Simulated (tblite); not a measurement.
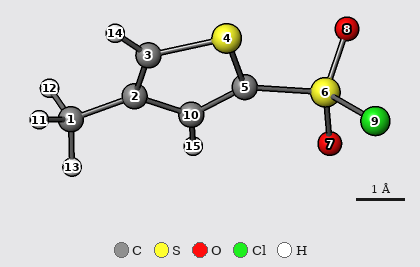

Fig. 1: The starting structure (ball-and-stick view, seen at an oblique angle; atoms are numbered from 1 in the order of the input).

## C5H5ClO2S2: geometry relaxation

C5H5ClO2S2, SMILES Cc1csc(S(=O)(=O)Cl)c1, computed with GFN2-xTB geometry optimisation, gas phase (tblite 0.8.0).

**The program's output**
```
step      E/eV     max force
  0    -881.88177    1.513
  1    -881.95348    0.838
  2    -881.97417    0.480
  3    -881.99954    0.386
  4    -882.00680    0.334
  5    -882.01812    0.296
  6    -882.02609    0.354
  7    -882.03465    0.280
  8    -882.04073    0.219
  9    -882.04353    0.129
 10    -882.04509    0.119
 11    -882.04662    0.093
 12    -882.04809    0.119
 13    -882.04909    0.089
 14    -882.04967    0.063
 15    -882.05016    0.060
 16    -882.05070    0.075
 17    -882.05123    0.079
 18    -882.05175    0.061
 19    -882.05236    0.071
 20    -882.05311    0.077
 21    -882.05394    0.098
 22    -882.05465    0.081
 23    -882.05518    0.070
 24    -882.05559    0.056
 25    -882.05594    0.046
 26    -882.05624    0.048
 27    -882.05658    0.057
 28    -882.05699    0.058
 29    -882.05745    0.051
 30    -882.05794    0.059
 31    -882.05846    0.061
 32    -882.05910    0.080
 33    -882.05991    0.085
 34    -882.06077    0.075
 35    -882.06167    0.088
 36    -882.06277    0.103
 37    -882.06432    0.158
 38    -882.06621    0.173
 39    -882.06783    0.110
 40    -882.06878    0.065
 41    -882.06930    0.060
 42    -882.06964    0.107
 43    -882.07027    0.078
 44    -882.07101    0.071
 45    -882.07154    0.065
 46    -882.07191    0.071
 47    -882.07241    0.068
 48    -882.07311    0.079
 49    -882.07391    0.093
 50    -882.07480    0.092
 51    -882.07580    0.075
 52    -882.07682    0.072
 53    -882.07779    0.111
 54    -882.07880    0.137
 55    -882.07939    0.281
 56    -882.08095    0.125
 57    -882.08246    0.089
 58    -882.08424    0.073
 59    -882.08526    0.079
 60    -882.08620    0.075
 61    -882.08697    0.050
 62    -882.08734    0.043
 63    -882.08749    0.038
 64    -882.08762    0.033
 65    -882.08776    0.031
 66    -882.08800    0.037
 67    -882.08811    0.038
 68    -882.08819    0.023
 69    -882.08825    0.018
 70    -882.08831    0.016
 71    -882.08836    0.015
 72    -882.08841    0.021
 73    -882.08847    0.023
 74    -882.08854    0.020
 75    -882.08859    0.014
 76    -882.08863    0.012
 77    -882.08865    0.011
 78    -882.08867    0.013
 79    -882.08870    0.013
 80    -882.08873    0.012
 81    -882.08876    0.013
 82    -882.08879    0.020
 83    -882.08881    0.016
 84    -882.08885    0.017
 85    -882.08891    0.021
 86    -882.08901    0.025
 87    -882.08912    0.030
 88    -882.08928    0.036
 89    -882.08944    0.040
 90    -882.08960    0.037
 91    -882.08975    0.027
 92    -882.08988    0.020
 93    -882.08997    0.019
 94    -882.08995    0.030
 95    -882.09004    0.022
 96    -882.09006    0.017
 97    -882.09010    0.014
 98    -882.09011    0.013
 99    -882.09013    0.010
```

**Trajectory as extended XYZ (Å, eV, eV/Å), 7 of the 100 frames kept, from step=0 to step=99**
```
15
Properties=species:S:1:pos:R:3:forces:R:3 step=0 energy=-881.88177
C    -2.4996   -0.6662   -0.2748   -0.6970   0.0010   0.1070
C    -1.2028   -0.0153    0.0227    1.1680   0.4150   0.3930
C    -1.0329    1.1460    0.7553   -0.6660  -0.4130  -0.3440
S     0.5944    1.6224    0.9049    0.3030   0.3440   0.2260
C     1.1317    0.2604    0.0276   -0.8520  -0.3790   0.0960
S     2.8793    0.1152   -0.2137   -0.1380  -0.0810  -1.0230
O     3.0940   -1.2062   -0.7617    0.1750   1.1930   0.1680
O     3.3264    1.3247   -0.8815   -0.2310  -1.3860   0.5610
Cl    3.7929    0.1068    1.6223   -0.3350   0.0570  -0.1520
C     0.0698   -0.5262   -0.3871    0.4240   0.4080   0.2350
H    -3.2503   -0.4420    0.5008    0.3540   0.0470  -0.2820
H    -2.8956   -0.3017   -1.2303    0.0900  -0.1240   0.1530
H    -2.4085   -1.7501   -0.3250    0.1380   0.0870  -0.0940
H    -1.8136    1.7605    1.1915    0.2920  -0.2620  -0.1580
H     0.2102   -1.4204   -0.9731   -0.0250   0.0930   0.1140
15
Properties=species:S:1:pos:R:3:forces:R:3 step=16 energy=-882.05070
C    -2.4727   -0.6590   -0.2712    0.0230  -0.0070   0.0050
C    -1.1650   -0.0153    0.0487    0.0180  -0.0330   0.0030
C    -1.0312    1.1451    0.7557   -0.0130   0.0100  -0.0020
S     0.6003    1.6476    0.9449    0.0050  -0.0290  -0.0690
C     1.1152    0.2716    0.0669    0.0170   0.0220   0.0020
S     2.8255    0.0989   -0.2654   -0.0360  -0.0110  -0.0230
O     3.0886   -1.1800   -0.8367   -0.0080   0.0120  -0.0150
O     3.3110    1.2741   -0.9096    0.0380  -0.0120   0.0370
Cl    3.6065    0.0913    1.6148    0.0050  -0.0110  -0.0080
C     0.0960   -0.5238   -0.3535    0.0140   0.0180   0.0210
H    -3.2084   -0.4172    0.4906   -0.0220  -0.0010  -0.0120
H    -2.8430   -0.3006   -1.2313    0.0080  -0.0180  -0.0010
H    -2.3587   -1.7378   -0.3290   -0.0060  -0.0050  -0.0070
H    -1.8194    1.7383    1.1729   -0.0270   0.0200   0.0360
H     0.2509   -1.4251   -0.9199   -0.0130   0.0440   0.0330
15
Properties=species:S:1:pos:R:3:forces:R:3 step=33 energy=-882.05991
C    -2.4525   -0.6793   -0.2580   -0.0050  -0.0090  -0.0040
C    -1.1643   -0.0068    0.0736    0.0210  -0.0200  -0.0470
C    -1.0483    1.1721    0.7507    0.0220  -0.0040   0.0130
S     0.5763    1.7203    0.8852    0.0300  -0.0290  -0.0120
C     1.1117    0.3336    0.0334   -0.0130   0.0270   0.0370
S     2.8194    0.1056   -0.2811   -0.0740   0.0010  -0.0420
O     3.0249   -1.1567   -0.9102   -0.0110   0.0230  -0.0370
O     3.3825    1.2832   -0.8533    0.0100  -0.0120   0.0450
Cl    3.5615   -0.0525    1.6046    0.0170   0.0100   0.0450
C     0.1008   -0.4964   -0.3343    0.0180  -0.0270   0.0210
H    -3.2233   -0.4229    0.4614   -0.0150   0.0030   0.0490
H    -2.7888   -0.3562   -1.2422   -0.0110  -0.0200  -0.0360
H    -2.3206   -1.7569   -0.2806   -0.0200  -0.0250   0.0150
H    -1.8445    1.7401    1.1886    0.0090   0.0650  -0.0130
H     0.2610   -1.4193   -0.8598    0.0200   0.0160  -0.0330
15
Properties=species:S:1:pos:R:3:forces:R:3 step=50 energy=-882.07480
C    -2.4314   -0.7200   -0.2079   -0.0080  -0.0120  -0.0170
C    -1.1632    0.0169    0.0631    0.0290  -0.0560   0.0250
C    -1.0666    1.2258    0.6901    0.0060  -0.0030  -0.0020
S     0.5502    1.7984    0.8268    0.0250  -0.0010  -0.0470
C     1.1078    0.3975    0.0167    0.0130   0.0110   0.0230
S     2.8093    0.1268   -0.2860    0.0010  -0.0060  -0.0320
O     2.9563   -1.0305   -1.1066    0.0080   0.0660   0.0050
O     3.4750    1.3374   -0.6374   -0.0640  -0.0480   0.0450
Cl    3.4691   -0.3910    1.5703   -0.0020   0.0120   0.0180
C     0.1126   -0.4641   -0.3195    0.0210   0.0220  -0.0770
H    -3.2257   -0.3984    0.4588    0.0110   0.0530   0.0140
H    -2.7491   -0.5402   -1.2341   -0.0180  -0.0160  -0.0150
H    -2.2784   -1.7893   -0.0834    0.0090   0.0090  -0.0080
H    -1.8725    1.8189    1.0732   -0.0090   0.0190   0.0430
H     0.3023   -1.3801   -0.8460   -0.0230  -0.0510   0.0250
15
Properties=species:S:1:pos:R:3:forces:R:3 step=66 energy=-882.08800
C    -2.4363   -0.7308   -0.1591   -0.0110  -0.0090  -0.0040
C    -1.1596    0.0108    0.0528   -0.0050  -0.0140  -0.0130
C    -1.0519    1.2453    0.6275   -0.0030  -0.0130   0.0140
S     0.5659    1.8215    0.7087    0.0100   0.0000  -0.0030
C     1.1063    0.3867   -0.0486    0.0010  -0.0010   0.0040
S     2.8219    0.1641   -0.2830    0.0110   0.0110  -0.0040
O     3.0612   -0.8428   -1.2628    0.0040   0.0180   0.0160
O     3.4749    1.4269   -0.3796   -0.0120  -0.0350   0.0000
Cl    3.3507   -0.6342    1.5189    0.0020   0.0030  -0.0190
C     0.1076   -0.4892   -0.3358   -0.0010   0.0050  -0.0150
H    -3.2342   -0.3059    0.4431    0.0070   0.0080  -0.0010
H    -2.7302   -0.6812   -1.2071    0.0100   0.0020   0.0020
H    -2.3089   -1.7786    0.1039   -0.0090   0.0120   0.0070
H    -1.8468    1.8517    1.0139   -0.0150   0.0020  -0.0010
H     0.2751   -1.4363   -0.8148    0.0100   0.0100   0.0190
15
Properties=species:S:1:pos:R:3:forces:R:3 step=82 energy=-882.08879
C    -2.4358   -0.7342   -0.1466   -0.0030   0.0010  -0.0030
C    -1.1574    0.0079    0.0500    0.0020   0.0000  -0.0020
C    -1.0546    1.2479    0.6136   -0.0010   0.0040  -0.0010
S     0.5603    1.8334    0.6878    0.0050  -0.0050   0.0040
C     1.1065    0.3935   -0.0552    0.0020  -0.0010   0.0010
S     2.8237    0.1733   -0.2826   -0.0120   0.0020   0.0100
O     3.0703   -0.7884   -1.3042    0.0050  -0.0150  -0.0120
O     3.4834    1.4350   -0.3142   -0.0010   0.0110  -0.0030
Cl    3.3299   -0.7105    1.4841    0.0030   0.0000  -0.0030
C     0.1119   -0.4898   -0.3345    0.0030   0.0030  -0.0020
H    -3.2365   -0.2725    0.4236   -0.0060   0.0020  -0.0020
H    -2.7137   -0.7317   -1.1995    0.0040  -0.0040  -0.0150
H    -2.3238   -1.7686    0.1688    0.0020  -0.0080   0.0070
H    -1.8553    1.8540    0.9888   -0.0010   0.0070   0.0100
H     0.2867   -1.4412   -0.8018   -0.0020   0.0010   0.0090
15
Properties=species:S:1:pos:R:3:forces:R:3 step=99 energy=-882.09013
C    -2.4367   -0.7322   -0.1555   -0.0070   0.0040   0.0030
C    -1.1603    0.0085    0.0603    0.0000  -0.0010   0.0020
C    -1.0561    1.2472    0.6264   -0.0030  -0.0010  -0.0020
S     0.5615    1.8253    0.7128   -0.0040  -0.0020  -0.0010
C     1.1066    0.3836   -0.0272   -0.0010  -0.0030  -0.0030
S     2.8208    0.1800   -0.2895    0.0000   0.0090   0.0000
O     3.0550   -0.7489   -1.3442    0.0000  -0.0080  -0.0010
O     3.4666    1.4497   -0.2994    0.0020  -0.0030   0.0030
Cl    3.3740   -0.7506    1.4374   -0.0010   0.0030   0.0040
C     0.1101   -0.4946   -0.3139    0.0010  -0.0010  -0.0090
H    -3.2651   -0.2148    0.3194    0.0010   0.0040   0.0000
H    -2.6438   -0.8193   -1.2212    0.0060  -0.0010   0.0020
H    -2.3632   -1.7371    0.2550    0.0020   0.0040   0.0030
H    -1.8554    1.8588    0.9963   -0.0030  -0.0020   0.0060
H     0.2815   -1.4476   -0.7787    0.0070   0.0000  -0.0070
```

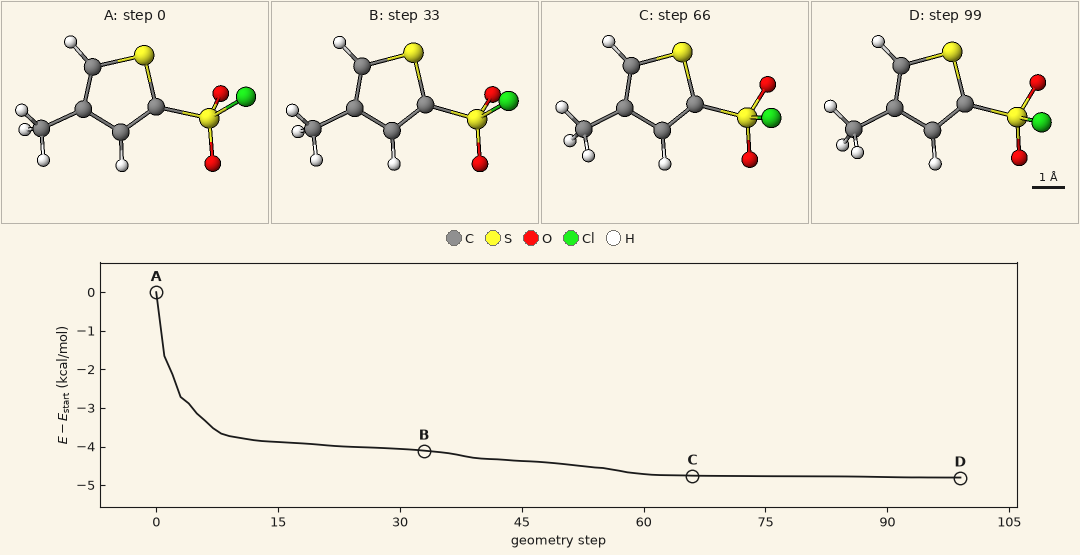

Fig. 2: Frames of the relaxation (ball-and-stick view, seen at a tilt) above the curves, on which the letters mark them (steps are counted from 0).

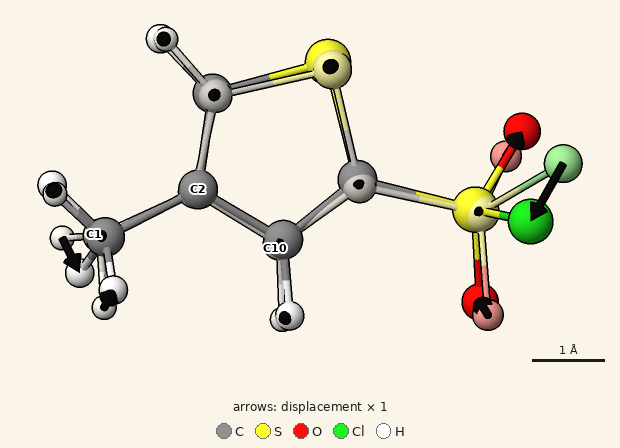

Fig. 3: Start (faint) and end (solid) with the displacements as black arrows, at true length (ball-and-stick view, seen at a tilt). The two geometries are laid on each other by the best rigid fit. Over 99 geometry steps the energy falls by 4.80 kcal/mol. The largest force component goes from 1.4 to 0.009 eV/Å. The largest move after the best rigid fit is that of Cl9, 0.97 Å. By element the largest moves are Cl 0.97 Å, O 0.73 Å, H 0.58 Å, S 0.28 Å, C 0.17 Å. Among the contacts that change: C5–C10 1.385 → 1.359 Å, C5–S6 1.770 → 1.746 Å, S6–O7 1.447 → 1.425 Å, C3–S4 1.702 → 1.720 Å. Among the angles that change: C5–S6–Cl9 108.5° → 101.1°, C5–S6–O7 105.8° → 110.4°, S6–C5–C10 132.0° → 127.8°. (Atoms are counted from 1 in the order of the input.)

This output came from the following input.

**Input**
```
{"job": {"kind": "relax", "xc": "GFN2-xTB", "basis": "xTB"}, "charge": 0, "multiplicity": 1}
C     -2.499600    -0.666200    -0.274800
C     -1.202800    -0.015300     0.022700
C     -1.032900     1.146000     0.755300
S      0.594400     1.622400     0.904900
C      1.131700     0.260400     0.027600
S      2.879300     0.115200    -0.213700
O      3.094000    -1.206200    -0.761700
O      3.326400     1.324700    -0.881500
Cl     3.792900     0.106800     1.622300
C      0.069800    -0.526200    -0.387100
H     -3.250300    -0.442000     0.500800
H     -2.895600    -0.301700    -1.230300
H     -2.408500    -1.750100    -0.325000
H     -1.813600     1.760500     1.191500
H      0.210200    -1.420400    -0.973100
```

The first line tells a small driver script what to run in tblite; the rest is the geometry in Å.

Launch command:
```bash
OMP_NUM_THREADS=1 python <driver script> task.json out
```

**Key numbers**

- outcome: converged
- total energy: −882.0901 eV
- hardware: 1 CPU thread, shared host
- wall time: 1 s
- peak memory: 0.18 GiB

Hardware: one thread of Arm Neoverse V1. The machine was shared with other jobs.
